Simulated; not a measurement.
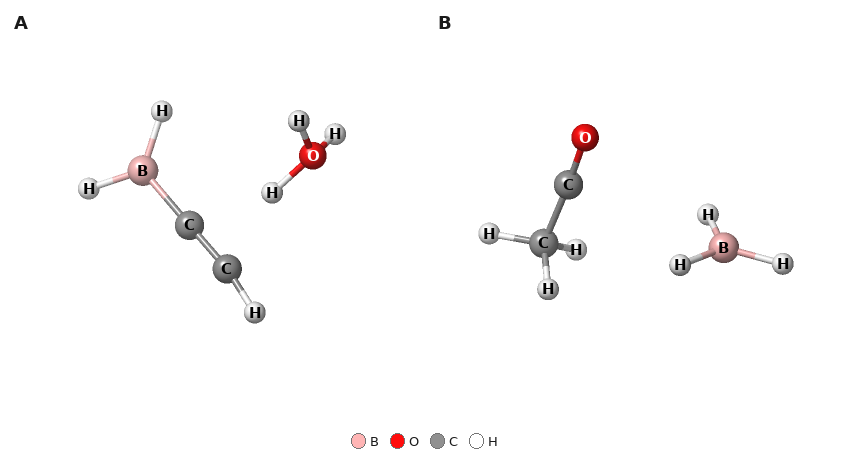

2 stationary structures of one formula. The species has charge +1 and is a spin singlet. Geometries: PBE0-D4/def2-TZVP. Electronic energies: RHF-CCSD(T) (frozen core)/def2-TZVPP, without zero-point energy. No frequency run is at hand to confirm each as a minimum. Each is one conformer, not always the lowest.

Which is lowest in energy, and by how much?

Answer. B is lowest; A lies 0.493 eV above it.

Give E(B) − E(A) in eV at these levels too: PBE0-D4/def2-TZVP; B3LYP-D4/def2-TZVPP; PBE0-D4/def2-TZVPP; r2SCAN-D4/def2-TZVPP; ωB97M-V/def2-TZVPP; PBE-D4/def2-TZVPP; RHF-CCSD(T) (frozen core)/def2-TZVPP.

```
                               level  E(B) − E(A) (eV)
                   PBE0-D4/def2-TZVP            −0.454
                 B3LYP-D4/def2-TZVPP            −0.424
                  PBE0-D4/def2-TZVPP            −0.373
                r2SCAN-D4/def2-TZVPP            −0.407
                  ωB97M-V/def2-TZVPP            −0.437
                   PBE-D4/def2-TZVPP            −0.341
RHF-CCSD(T) (frozen core)/def2-TZVPP            −0.493
```

Run times: 14 timed runs behind this (inputs of 10 atoms) took 2.2 to 88 s of wall time each (median 4.7 s), on 2 threads of Arm Neoverse V2. Of these: PBE-D4/def2-TZVPP (2 runs), 2.2 to 3 s each; CCSD(T)/def2-TZVPP (2 runs), 84 to 88 s each. The times give a sense of scale, and aren't a controlled comparison. The hosts were shared with other jobs. The program was a development build.
